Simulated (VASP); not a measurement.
# Which band structure is which?

MoSeS and WSeS in single layers of one structure, both calculated in VASP with the PBE functional. They differ in one element alone, Mo and W, which stand in one column of the periodic table. Each panel has its zero at its own valence-band top.

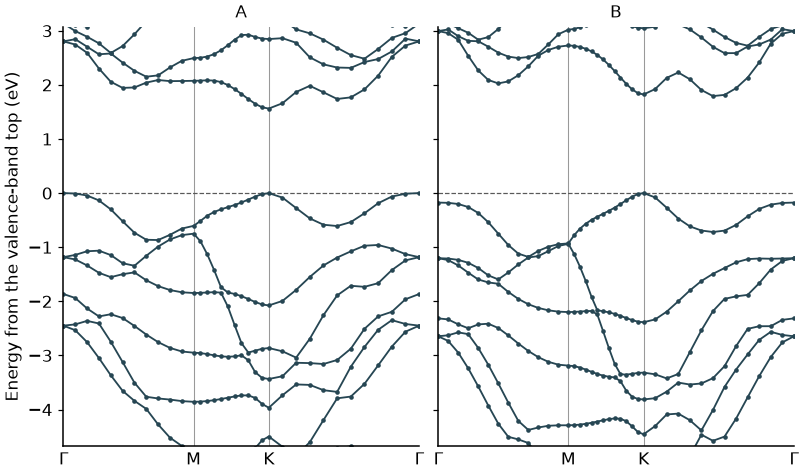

**Which panel shows which compound? The gap rises down the column in these runs.**

A is MoSeS and B is WSeS.

```
compound  a (Å)  gap on the path (eV)           kind  valence top                               conduction bottom
   MoSeS   3.25                  1.56  nearly direct            Γ                                               K
    WSeS   3.22                  1.79       indirect            K  between K and Γ (about 46 % of the way from K)
```

MoSeS is nearly direct and WSeS is indirect. Spin–orbit coupling is left out, which matters most for the heaviest of them.

Wall times of the underlying runs (VASP, SCF and bands, 3 atoms), on shared hosts:

| level | formula | k-mesh | cutoff | hardware | wall time |
| --- | --- | --- | --- | --- | --- |
| PBE | MoSeS | 9×9×1 | 370 eV | 8 MPI ranks of Intel Xeon 6975P-C (Granite Rapids) | 11 s |
| PBE+D3(BJ) | WSeS | 12×12×1 | 350 eV | 4 MPI ranks of Intel Xeon 6975P-C (Granite Rapids) | 9.8 s |
